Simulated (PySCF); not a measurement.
# C6H13OP: what the fields show

The calculation's input:

```
{"job": {"kind": "uv", "xc": "CAM-B3LYP", "basis": "def2-SVPD", "ip": true}, "charge": 0, "multiplicity": 1}
C      2.338565     0.667730    -0.545449
C      1.389410    -0.256440    -0.705474
P      0.064464    -0.356675     0.524740
C      0.116549    -2.080516     1.100190
O      0.203482     0.665565     1.615972
C     -1.497735    -0.180339    -0.430440
C     -1.539579     1.224059    -1.025157
C     -2.689661    -0.442271     0.485743
H      3.171022     0.775961    -1.247732
H      2.289926     1.345487     0.314287
H      1.398766    -0.950581    -1.554997
H     -0.651566    -2.226071     1.872528
H      1.102967    -2.260277     1.550340
H     -0.046615    -2.791638     0.276739
H     -1.472749    -0.932363    -1.240394
H     -1.461697     1.973226    -0.222433
H     -0.710144     1.398532    -1.726713
H     -2.485361     1.388509    -1.564454
H     -2.639819     0.214059     1.368632
H     -3.633523    -0.234667    -0.041935
H     -2.728312    -1.484577     0.836260
```

Launched as:

```sh
OMP_NUM_THREADS=1 python probes_run.py task.json out
```

Geometry: PBE0-D3(BJ)/def2-SVP.

Level of theory: CAM-B3LYP/def2-SVPD, SCF density, gas phase in PySCF 2.14.0.

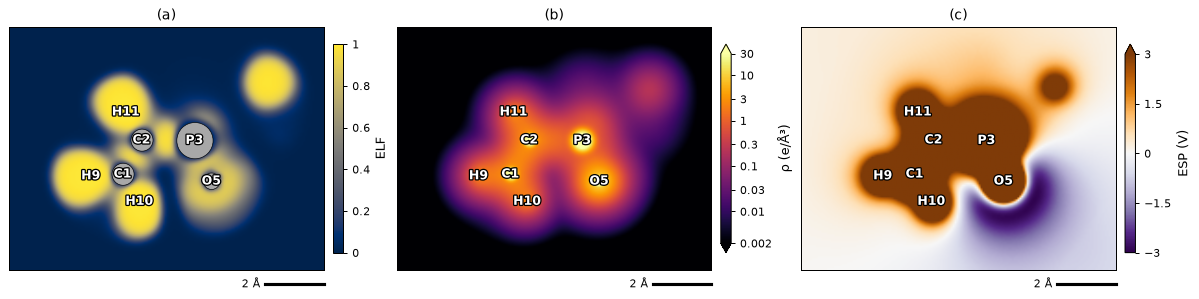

Figure 1. (a) electron localisation function; (b) electron density; (c) electrostatic potential on the plane of atoms C2, C1 and H9. Grey discs cover the atomic cores in the ELF map.

**What do the fields say about this system?**

- The plane passes through C, P, O and H nuclei.
- C–C (1.33 Å): the density is about 2.3 e/Å³ at the midpoint; the ELF peaks at about 0.95 between the atoms; a short, multiple covalent bond.
- P–O (1.50 Å): the density is about 1.8 e/Å³ at the midpoint; the ELF peaks at about 0.85 between the atoms; a polar covalent bond.
- C–P (1.81 Å): ρ at the midpoint is about 1.2 e/Å³; the ELF peaks at about 0.95 between the atoms: a shared electron pair.
- C–H (1.09 Å): ρ is about 2 e/Å³ halfway; the ELF climbs to about 1 towards the hydrogen, as it does in any bond to H: a covalent bond by its length.
- The ELF also peaks beside O5, away from the bonds: lone-pair regions.
- In this plane, outside the dense part of the molecule, the potential is most negative (−2.9 V) near O5.

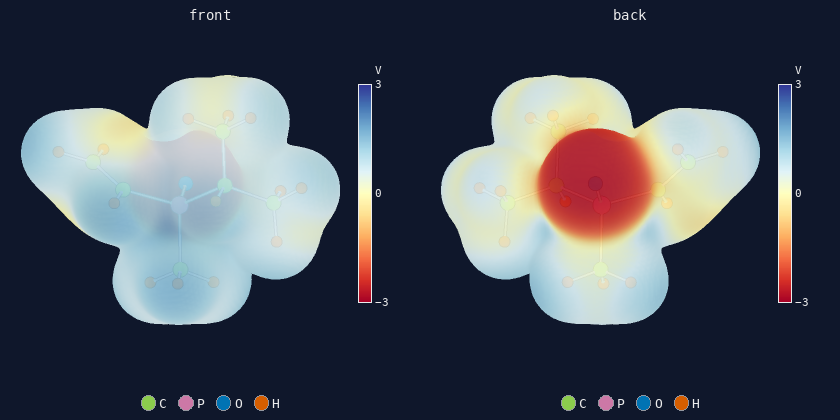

Figure 2. The molecular electrostatic potential painted on the density surface at 0.004 e/bohr³, seen from the front and from behind; red is negative and blue positive.

**Describe the electrostatic potential map.**

The most negative region (about −2.7 V) lies over O5, the most positive (about +1.6 V) over C2, P3, H11 and H14. O5 is a likely acceptor of a hydrogen bond.

The TDDFT CAM-B3LYP/def2-SVPD run behind this (21 atoms in its input) took 8.4 min of wall time on one thread of Arm Neoverse V2, with a peak memory of 1.3 GiB. The host was shared, so the time is rough.
